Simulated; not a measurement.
# Geometry relaxation of ZrScTiAg (part 1 of 4)

The run: geometry relaxation of ZrScTiAg (P1, 16 atoms in the cell). Method and program: DFT PBE, scalar-relativistic, plane waves, PAW, no spin polarisation.

The structure was built on a prototype by a generator; it need not be a known phase. It belongs to a series of runs on one base structure; here: elements placed on the fcc lattice at random. Figures and captions count atoms from 1; the log counts them from 0 in places.

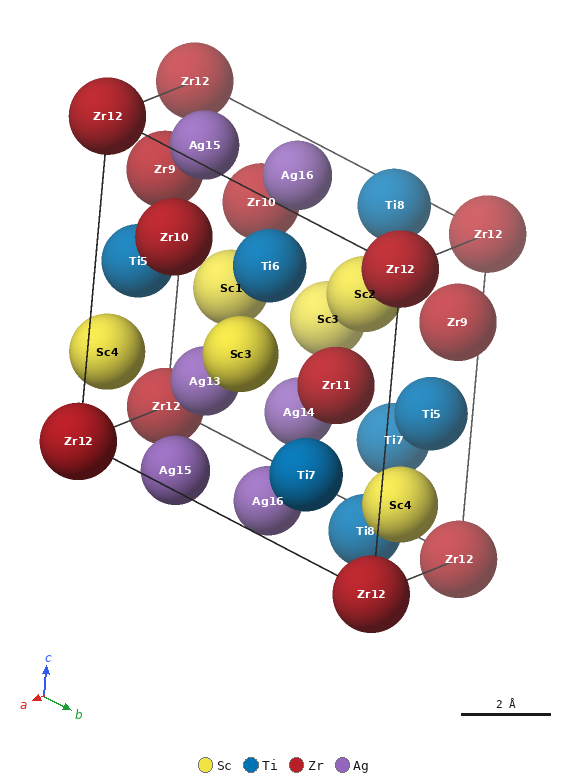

*The structure as given in the input (spheres-only view of the cell of the calculation, seen slightly off an axis; atoms are numbered from 1 in the order of the input).*

Key numbers

- outcome: converged
- space group (tolerance 0.01 Å): P1 (1)
- electrons treated: 216
- free energy: −65639.5939 eV
- Fermi energy: 13.292 eV
- gap on the k-point mesh: none (metallic)
- pressure: −0.08 GPa
- final volume: 327.00 Å³
- largest force (length of the vector) at the end: 0.049 eV/Å
- final cell: a = 7.833 Å, b = 7.879 Å, c = 7.850 Å, α = 94.35°, β = 133.56°, γ = 101.86°
- hardware: 4 threads of AMD EPYC (Zen 5), 32 GiB of memory available, shared host
- wall time: 86 s (CPU time 5.3 min)
- peak memory: 1.3 GiB

Remarks

The k-point mesh is coarse (a preliminary or cheap run), so energies and forces are approximate.

Input file
```yaml
crystal:
  lattice:
    - [-4.36557154, 4.36557154, -4.36557154]
    - [4.36557154, 4.36557154, 4.36557154]
    - [4.36557154, -4.36557154, -4.36557154]
  atoms:
    - { symbol: Sc, position: [0.2527565297, 0.2452138495, 0.5058460067] }
    - { symbol: Sc, position: [0.4997222906, 0.7497967854, 0.750206176] }
    - { symbol: Sc, position: [0.0021792792, 0.5006749907, 0.5026364616] }
    - { symbol: Sc, position: [0.7489907862, 0.9955930503, 0.2453711707] }
    - { symbol: Ti, position: [0.5034750105, 0.0025765503, 0.5016057719] }
    - { symbol: Ti, position: [0.7457518045, 0.499658557, 0.7461846325] }
    - { symbol: Ti, position: [0.0012630228, 0.7496060271, 0.2485073452] }
    - { symbol: Ti, position: [0.2481754159, 0.7516414215, 0.9964207841] }
    - { symbol: Zr, position: [0.2441815216, 0.9926514067, 0.7498850902] }
    - { symbol: Zr, position: [0.0024934925, 0.2493810331, 0.7446532079] }
    - { symbol: Zr, position: [0.7476967855, 0.7514511489, 0.4964618098] }
    - { symbol: Zr, position: [0.9968642817, 0.9956878016, 0.9960030144] }
    - { symbol: Ag, position: [0.5049756196, 0.2569660817, 0.2520770683] }
    - { symbol: Ag, position: [0.250617295, 0.5026964948, 0.2444690483] }
    - { symbol: Ag, position: [0.7492683898, 0.2528732293, 0.0015658438] }
    - { symbol: Ag, position: [0.5004906634, 0.4964453887, 0.9958248756] }
  symmetry: { detect: false }
basis:
  ecutwfc: 420
kpoints:
  mp_grid: { grid: [2, 2, 2], shift: [0.5, 0.5, 0.5] }
hamiltonian:
  xc: pbe
scf:
  occupations: { method: gaussian, width: 0.1 }
  lower_state_search: "off"
output:
  forces: true
  stress: true
  eigenvalues: true
relax:
  adjacent_minimum: "off"
  f_tol: 0.04
  max_steps: 50
  cell: { stress_tol: 0.3 }
```

Command:
```bash
dft run input.yaml --threads 4 --pin off --max-ram 9216MiB --backend cpu --events-out ev --progress --plain --runs-dir out
```

What the program printed
```
Engine: dft, x86_64-unknown-linux-gnu
Pseudopotentials: kind: paw
Pseudopotential: Sc, paw, valence charge 11, recommended cutoff 420 eV (normal), Sc.paw
Pseudopotential: Ti, paw, valence charge 12, recommended cutoff 420 eV (normal), Ti.paw
Pseudopotential: Zr, paw, valence charge 12, recommended cutoff 420 eV (normal), Zr.paw
Pseudopotential: Ag, paw, valence charge 19, recommended cutoff 420 eV (normal), Ag.paw
Functional definition: PBE
  parameter kappa = 0.804
  parameter beta = 0.06672455060314922
  exchange = pbe_x(kappa = kappa, mu = beta*pi^2/3)
  correlation = pbe_c(beta = beta)
Crystal: 16 atoms, lattice volume = 332.800 Å³
Basis set: ecut = 420 eV, 6531 PW (Γ), exchange–correlation on 108×108×108 points (8 copies of the dense FFT grid, shifted against one another)
Bands: 130, of which v1, the nominal top of the filled ones, is band 108 counted from 1 (107 counted from 0)
Symmetry: 1 space group operations
k-points: 4 of 8 (time reversal used)
Non-local potential: Sc, projectors of the file, l = 0: 3, l = 1: 2, l = 2: 3, l = 3: 1
Non-local potential: Ti, projectors of the file, l = 0: 3, l = 1: 2, l = 2: 3, l = 3: 1
Non-local potential: Zr, projectors of the file, l = 0: 3, l = 1: 2, l = 2: 2, l = 3: 2
Non-local potential: Ag, projectors of the file, l = 0: 3, l = 1: 2, l = 2: 2, l = 3: 1
PAW form: soft (Blöchl's): semilocal exchange-correlation on the pseudo side does not see the compensation charge
PAW one-centre angular grid: Sc, 590 points (default); XC on 64 Gauss nodes
PAW one-centre angular grid: Ti, 590 points (default); XC on 64 Gauss nodes
PAW one-centre angular grid: Zr, 590 points (default); XC on 64 Gauss nodes
PAW one-centre angular grid: Ag, 590 points (default); XC on 64 Gauss nodes
Initial density: superposition of atomic densities (neutral atoms: chi_scale 0, normalization atom), corrected by the library's trained network
Initial wavefunctions: pseudopotential atomic-orbital guess
Functional: x = pbe(κ = 0.804, μ = 0.2195149727645171), c = pbe(β = 0.06672455060314922)
SCF iter   1: F=—  HF=-65638.008599 eV  |F-HF|=—  |Δ(HF+E_count)|=         —  Δρ=6.06e-3  dr2=2.47e-1  ethr=1.77e-3  ⟨swp⟩=5.8  Hψ=1808  notcnv=0
preconditioner: auto → Kerker (q_TF=auto, 2.539 Å⁻¹)  [metal: Δε(μ)=0.017 eV  Ē_g=3.982 eV  σ=0.100 eV  W_gap=0.09  n_scr=86 (ndim 8)  ℏωp=19.1 eV  f_vac=0.000  D(μ)=30.07/eV (n_scr^D=368)]
SCF iter   2: F=—  HF=-65638.005936 eV  |F-HF|=—  |Δ(HF+E_count)|=   2.66e-3  Δρ=2.93e-3  dr2=5.37e-2  ethr=1.14e-4  ⟨swp⟩=1.0  Hψ=600  notcnv=0
SCF iter   3: F=—  HF=-65638.002473 eV  |F-HF|=—  |Δ(HF+E_count)|=   3.46e-3  Δρ=7.65e-4  dr2=2.25e-3  ethr=2.49e-5  ⟨swp⟩=2.0  Hψ=551  notcnv=0
SCF iter   4: F=—  HF=-65638.002451 eV  |F-HF|=—  |Δ(HF+E_count)|=   2.24e-5  Δρ=2.15e-4  dr2=1.91e-4  ethr=1.04e-6  ⟨swp⟩=2.0  Hψ=571  notcnv=0
SCF iter   5: F=—  HF=-65638.002425 eV  |F-HF|=—  |Δ(HF+E_count)|=   2.57e-5  Δρ=5.51e-5  dr2=1.17e-5  ethr=8.84e-8  ⟨swp⟩=2.0  Hψ=630  notcnv=0
SCF iter   6: F=—  HF=-65638.002224 eV  |F-HF|=—  |Δ(HF+E_count)|=   2.01e-4  Δρ=2.04e-5  dr2=1.40e-6  ethr=5.40e-9  ⟨swp⟩=2.0  Hψ=883  notcnv=0
SCF iter   7: F=—  HF=-65638.002224 eV  |F-HF|=—  |Δ(HF+E_count)|=   1.33e-7  Δρ=7.28e-6  dr2=2.08e-7  ethr=6.50e-10  ⟨swp⟩=2.0  Hψ=914  notcnv=0
SCF iter   8: F=-65638.002224 eV  HF=-65638.002224 eV  |F-HF|=5.49e-9  |Δ(HF+E_count)|=   2.48e-8  Δρ=1.87e-6  dr2=1.18e-8  ethr=4.63e-11  ⟨swp⟩=8.8  Hψ=1730  notcnv=0
SCF 1 converged in 8 iterations: F = -65638.002224 eV  dr2 = 1.18e-8
  greatest PAW one-centre occupation: 1.001 electrons in one spin orbital (limit 2), on the Ag atom at site 15 (counted from 0), in its partial waves of l = 0
relax step   1: F+E_penalty+E_count = -65638.00222404 eV  Δ(F+E_penalty+E_count) = +0.000e0 eV  max|allowed force component| = 8.532e-1 eV/Å  Δτ_max = 0.0000 Å  P = -1.328 GPa  Ω = 332.800 Å³  (8 SCF iters, dr2 threshold 1.00e-7 eV, accepted)
Crystal: 16 atoms, lattice volume = 323.143 Å³
Basis set: ecut = 420 eV, 6363 PW (Γ), exchange–correlation on 108×108×108 points (8 copies of the dense FFT grid, shifted against one another)
Initial density: handed on by an earlier stage of this run
Initial wavefunctions: those handed on with the density
SCF iter   1: F=—  HF=-65639.588623 eV  |F-HF|=—  |Δ(HF+E_count)|=         —  Δρ=3.34e-2  dr2=1.50e1  ethr=3.10e-3  ⟨swp⟩=8.2  Hψ=1897  notcnv=0
preconditioner: auto → Kerker (q_TF=auto, 2.551 Å⁻¹)  [metal: Δε(μ)=0.016 eV  Ē_g=4.053 eV  σ=0.100 eV  W_gap=0.09  n_scr=86 (ndim 8)  ℏωp=19.4 eV  f_vac=0.000  D(μ)=23.12/eV (n_scr^D=248)]
SCF iter   2: F=—  HF=-65638.769701 eV  |F-HF|=—  |Δ(HF+E_count)|=   8.19e-1  Δρ=1.42e-2  dr2=3.23e0  ethr=3.10e-3  ⟨swp⟩=1.0  Hψ=600  notcnv=0  defer=24
SCF iter   3: F=—  HF=-65638.501425 eV  |F-HF|=—  |Δ(HF+E_count)|=   2.68e-1  Δρ=2.80e-3  dr2=4.68e-2  ethr=1.50e-3  ⟨swp⟩=2.0  Hψ=592  notcnv=0  defer=42
SCF iter   4: F=—  HF=-65638.494799 eV  |F-HF|=—  |Δ(HF+E_count)|=   6.63e-3  Δρ=9.52e-4  dr2=4.92e-3  ethr=2.17e-5  ⟨swp⟩=2.0  Hψ=658  notcnv=0  defer=42
SCF iter   5: F=—  HF=-65638.493924 eV  |F-HF|=—  |Δ(HF+E_count)|=   8.75e-4  Δρ=3.01e-4  dr2=4.88e-4  ethr=2.28e-6  ⟨swp⟩=2.0  Hψ=653  notcnv=0  defer=42
SCF iter   6: F=—  HF=-65638.493675 eV  |F-HF|=—  |Δ(HF+E_count)|=   2.49e-4  Δρ=1.20e-4  dr2=6.23e-5  ethr=2.26e-7  ⟨swp⟩=2.0  Hψ=924  notcnv=0  defer=42
SCF iter   7: F=—  HF=-65638.493662 eV  |F-HF|=—  |Δ(HF+E_count)|=   1.28e-5  Δρ=3.08e-5  dr2=4.83e-6  ethr=2.88e-8  ⟨swp⟩=2.0  Hψ=879  notcnv=0  defer=42
SCF iter   8: F=-65638.493661 eV  HF=-65638.493661 eV  |F-HF|=9.84e-8  |Δ(HF+E_count)|=   7.27e-7  Δρ=7.71e-6  dr2=2.13e-7  ethr=7.41e-10  ⟨swp⟩=10.2  Hψ=2181  notcnv=0
SCF 2 converged in 8 iterations: F = -65638.493661 eV  dr2 = 2.13e-7
  greatest PAW one-centre occupation: 1.001 electrons in one spin orbital (limit 2), on the Ag atom at site 14 (counted from 0), in its partial waves of l = 0
relax step   2: F+E_penalty+E_count = -65638.49366134 eV  Δ(F+E_penalty+E_count) = -4.914e-1 eV  max|allowed force component| = 3.314e-1 eV/Å  Δτ_max = 0.1955 Å  P = +1.273 GPa  Ω = 323.143 Å³  energy of the carried Pulay correction = +1.699e-3 eV  (8 SCF iters, dr2 threshold 1.60e-6 eV, accepted)
[... from here on the SCF iterations and repeated set-up lines of each step are left out, up to the last step ...]
SCF 3 converged in 7 iterations: F = -65638.583916 eV  dr2 = 3.60e-7
relax step   3: F+E_penalty+E_count = -65638.58391627 eV  Δ(F+E_penalty+E_count) = -9.025e-2 eV  max|allowed force component| = 1.235e-1 eV/Å  Δτ_max = 0.0520 Å  P = -0.384 GPa  Ω = 328.591 Å³  energy of the carried Pulay correction = +7.344e-4 eV  (7 SCF iters, dr2 threshold 1.60e-6 eV, accepted)
SCF 4 converged in 7 iterations: F = -65638.604808 eV  dr2 = 1.01e-7
relax step   4: F+E_penalty+E_count = -65638.60480793 eV  Δ(F+E_penalty+E_count) = -2.089e-2 eV  max|allowed force component| = 6.615e-2 eV/Å  Δτ_max = 0.0735 Å  P = -0.168 GPa  Ω = 328.056 Å³  energy of the carried Pulay correction = +8.284e-4 eV  (7 SCF iters, dr2 threshold 1.02e-6 eV, accepted)
SCF 5 converged in 6 iterations: F = -65638.614435 eV  dr2 = 3.62e-7
relax step   5: F+E_penalty+E_count = -65638.61443478 eV  Δ(F+E_penalty+E_count) = -9.627e-3 eV  max|allowed force component| = 3.710e-2 eV/Å  Δτ_max = 0.0239 Å  P = +0.105 GPa  Ω = 327.197 Å³  energy of the carried Pulay correction = +9.796e-4 eV  (6 SCF iters, dr2 threshold 3.84e-7 eV, accepted)
SCF 6 converged in 7 iterations: F = -65638.611090 eV  dr2 = 1.15e-7
relax step   6: F+E_penalty+E_count = -65638.61108963 eV  Δ(F+E_penalty+E_count) = +3.345e-3 eV  max|allowed force component| = 1.369e-1 eV/Å  Δτ_max = 0.0609 Å  P = -0.318 GPa  Ω = 328.991 Å³  energy of the carried Pulay correction = +6.642e-4 eV  (7 SCF iters, dr2 threshold 2.57e-7 eV, rejected (line search))
SCF 7 converged in 8 iterations: F = -65638.621046 eV  dr2 = 4.05e-9
relax step   7: F+E_penalty+E_count = -65638.62104574 eV  Δ(F+E_penalty+E_count) = -6.611e-3 eV  max|allowed force component| = 2.645e-2 eV/Å  Δτ_max = 0.0299 Å  P = +0.012 GPa  Ω = 327.589 Å³  energy of the carried Pulay correction = +9.106e-4 eV  (8 SCF iters, accepted)
SCF 8 converged in 9 iterations: F = -65638.628271 eV  dr2 = 2.07e-9
relax step   8: F+E_penalty+E_count = -65638.62827084 eV  Δ(F+E_penalty+E_count) = -7.225e-3 eV  max|allowed force component| = 7.360e-2 eV/Å  Δτ_max = 0.0976 Å  P = -0.059 GPa  Ω = 328.062 Å³  energy of the carried Pulay correction = +8.273e-4 eV  (9 SCF iters, accepted)
SCF 9 converged in 6 iterations: F = -65638.633826 eV  dr2 = 1.34e-7
relax step   9: F+E_penalty+E_count = -65638.63382620 eV  Δ(F+E_penalty+E_count) = -5.555e-3 eV  max|allowed force component| = 5.744e-2 eV/Å  Δτ_max = 0.0238 Å  P = -0.126 GPa  Ω = 328.267 Å³  energy of the carried Pulay correction = +7.912e-4 eV  (6 SCF iters, dr2 threshold 3.39e-7 eV, accepted)
SCF 10 converged in 7 iterations: F = -65638.663223 eV  dr2 = 2.49e-7
relax step  10: F+E_penalty+E_count = -65638.66322337 eV  Δ(F+E_penalty+E_count) = -2.940e-2 eV  max|allowed force component| = 9.197e-2 eV/Å  Δτ_max = 0.0753 Å  P = -0.065 GPa  Ω = 328.018 Å³  energy of the carried Pulay correction = +8.351e-4 eV  (7 SCF iters, dr2 threshold 2.68e-7 eV, accepted)
SCF 11 converged in 7 iterations: F = -65638.690816 eV  dr2 = 3.25e-7
relax step  11: F+E_penalty+E_count = -65638.69081572 eV  Δ(F+E_penalty+E_count) = -2.759e-2 eV  max|allowed force component| = 1.682e-1 eV/Å  Δτ_max = 0.0799 Å  P = -0.030 GPa  Ω = 328.040 Å³  energy of the carried Pulay correction = +8.312e-4 eV  (7 SCF iters, dr2 threshold 5.29e-7 eV, accepted)
SCF 12 converged in 7 iterations: F = -65638.751785 eV  dr2 = 7.77e-7
relax step  12: F+E_penalty+E_count = -65638.75178528 eV  Δ(F+E_penalty+E_count) = -6.097e-2 eV  max|allowed force component| = 2.923e-1 eV/Å  Δτ_max = 0.1924 Å  P = +0.410 GPa  Ω = 326.478 Å³  energy of the carried Pulay correction = +1.106e-3 eV  (7 SCF iters, dr2 threshold 1.60e-6 eV, accepted)
SCF 13 converged in 8 iterations: F = -65638.774788 eV  dr2 = 1.40e-7
relax step  13: F+E_penalty+E_count = -65638.77478847 eV  Δ(F+E_penalty+E_count) = -2.300e-2 eV  max|allowed force component| = 5.297e-1 eV/Å  Δτ_max = 0.1884 Å  P = +0.315 GPa  Ω = 326.578 Å³  energy of the carried Pulay correction = +1.089e-3 eV  (8 SCF iters, dr2 threshold 1.60e-6 eV, accepted)
SCF 14 converged in 7 iterations: F = -65638.919722 eV  dr2 = 4.68e-7
relax step  14: F+E_penalty+E_count = -65638.91972168 eV  Δ(F+E_penalty+E_count) = -1.449e-1 eV  max|allowed force component| = 2.116e-1 eV/Å  Δτ_max = 0.1022 Å  P = +0.295 GPa  Ω = 326.086 Å³  energy of the carried Pulay correction = +1.176e-3 eV  (7 SCF iters, dr2 threshold 1.60e-6 eV, accepted)
SCF 15 converged in 7 iterations: F = -65638.986589 eV  dr2 = 1.40e-6
relax step  15: F+E_penalty+E_count = -65638.98658883 eV  Δ(F+E_penalty+E_count) = -6.687e-2 eV  max|allowed force component| = 2.281e-1 eV/Å  Δτ_max = 0.2000 Å  P = +0.097 GPa  Ω = 325.740 Å³  energy of the carried Pulay correction = +1.237e-3 eV  (7 SCF iters, dr2 threshold 1.60e-6 eV, accepted)
SCF 16 converged in 7 iterations: F = -65639.030438 eV  dr2 = 1.05e-7
relax step  16: F+E_penalty+E_count = -65639.03043791 eV  Δ(F+E_penalty+E_count) = -4.385e-2 eV  max|allowed force component| = 1.412e-1 eV/Å  Δτ_max = 0.0837 Å  P = -0.100 GPa  Ω = 326.613 Å³  energy of the carried Pulay correction = +1.083e-3 eV  (7 SCF iters, dr2 threshold 1.60e-6 eV, accepted)
SCF 17 converged in 8 iterations: F = -65639.050632 eV  dr2 = 1.26e-7
relax step  17: F+E_penalty+E_count = -65639.05063206 eV  Δ(F+E_penalty+E_count) = -2.019e-2 eV  max|allowed force component| = 2.812e-1 eV/Å  Δτ_max = 0.1745 Å  P = +0.115 GPa  Ω = 324.442 Å³  energy of the carried Pulay correction = +1.467e-3 eV  (8 SCF iters, dr2 threshold 1.25e-6 eV, accepted)
SCF 18 converged in 7 iterations: F = -65639.093290 eV  dr2 = 1.03e-7
relax step  18: F+E_penalty+E_count = -65639.09328972 eV  Δ(F+E_penalty+E_count) = -4.266e-2 eV  max|allowed force component| = 8.779e-2 eV/Å  Δτ_max = 0.0656 Å  P = +0.033 GPa  Ω = 324.856 Å³  energy of the carried Pulay correction = +1.394e-3 eV  (7 SCF iters, dr2 threshold 1.60e-6 eV, accepted)
SCF 19 converged in 8 iterations: F = -65639.104051 eV  dr2 = 1.71e-7
relax step  19: F+E_penalty+E_count = -65639.10405061 eV  Δ(F+E_penalty+E_count) = -1.076e-2 eV  max|allowed force component| = 3.771e-1 eV/Å  Δτ_max = 0.1959 Å  P = +0.483 GPa  Ω = 322.418 Å³  energy of the carried Pulay correction = +1.828e-3 eV  (8 SCF iters, dr2 threshold 4.82e-7 eV, accepted)
SCF 20 converged in 7 iterations: F = -65639.158870 eV  dr2 = 1.29e-7
relax step  20: F+E_penalty+E_count = -65639.15886958 eV  Δ(F+E_penalty+E_count) = -5.482e-2 eV  max|allowed force component| = 1.830e-1 eV/Å  Δτ_max = 0.0648 Å  P = +0.061 GPa  Ω = 324.174 Å³  energy of the carried Pulay correction = +1.515e-3 eV  (7 SCF iters, dr2 threshold 1.60e-6 eV, accepted)
SCF 21 converged in 8 iterations: F = -65639.246618 eV  dr2 = 1.93e-7
relax step  21: F+E_penalty+E_count = -65639.24661840 eV  Δ(F+E_penalty+E_count) = -8.775e-2 eV  max|allowed force component| = 3.258e-1 eV/Å  Δτ_max = 0.2000 Å  P = -0.513 GPa  Ω = 324.470 Å³  energy of the carried Pulay correction = +1.462e-3 eV  (8 SCF iters, dr2 threshold 1.60e-6 eV, accepted)
SCF 22 converged in 6 iterations: F = -65639.315454 eV  dr2 = 1.08e-6
relax step  22: F+E_penalty+E_count = -65639.31545439 eV  Δ(F+E_penalty+E_count) = -6.884e-2 eV  max|allowed force component| = 1.337e-1 eV/Å  Δτ_max = 0.0764 Å  P = -0.107 GPa  Ω = 323.406 Å³  energy of the carried Pulay correction = +1.652e-3 eV  (6 SCF iters, dr2 threshold 1.60e-6 eV, accepted)
SCF 23 converged in 7 iterations: F = -65639.303367 eV  dr2 = 3.34e-7
relax step  23: F+E_penalty+E_count = -65639.30336720 eV  Δ(F+E_penalty+E_count) = +1.209e-2 eV  max|allowed force component| = 2.246e-1 eV/Å  Δτ_max = 0.2000 Å  P = +0.046 GPa  Ω = 322.699 Å³  energy of the carried Pulay correction = +1.778e-3 eV  (7 SCF iters, dr2 threshold 1.12e-6 eV, rejected (line search))
SCF 24 converged in 9 iterations: F = -65639.352407 eV  dr2 = 7.10e-10
relax step  24: F+E_penalty+E_count = -65639.35240681 eV  Δ(F+E_penalty+E_count) = -3.695e-2 eV  max|allowed force component| = 9.953e-2 eV/Å  Δτ_max = 0.0969 Å  P = +0.055 GPa  Ω = 322.586 Å³  energy of the carried Pulay correction = +1.798e-3 eV  (9 SCF iters, accepted)
SCF 25 converged in 7 iterations: F = -65639.349172 eV  dr2 = 9.08e-8
relax step  25: F+E_penalty+E_count = -65639.34917154 eV  Δ(F+E_penalty+E_count) = +3.235e-3 eV  max|allowed force component| = 1.404e-1 eV/Å  Δτ_max = 0.1000 Å  P = -0.047 GPa  Ω = 323.492 Å³  energy of the carried Pulay correction = +1.637e-3 eV  (7 SCF iters, dr2 threshold 6.19e-7 eV, rejected (line search))
SCF 26 converged in 8 iterations: F = -65639.359632 eV  dr2 = 2.15e-9
relax step  26: F+E_penalty+E_count = -65639.35963243 eV  Δ(F+E_penalty+E_count) = -7.226e-3 eV  max|allowed force component| = 1.565e-2 eV/Å  Δτ_max = 0.0485 Å  P = +0.004 GPa  Ω = 322.914 Å³  energy of the carried Pulay correction = +1.740e-3 eV  (8 SCF iters, accepted)
SCF 27 converged in 7 iterations: F = -65639.533174 eV  dr2 = 1.13e-9
relax step  27: F+E_penalty+E_count = -65639.53317357 eV  Δ(F+E_penalty+E_count) = -1.735e-1 eV  max|allowed force component| = 2.066e-2 eV/Å  Δτ_max = 0.0000 Å  P = +0.978 GPa  Ω = 322.914 Å³  stress off target by 2.03e0 GPa  SCF on the basis re-selected at this cell (its energy is not comparable with the rows above)  (7 SCF iters)
SCF 28 converged in 6 iterations: F = -65639.565790 eV  dr2 = 2.27e-7
```
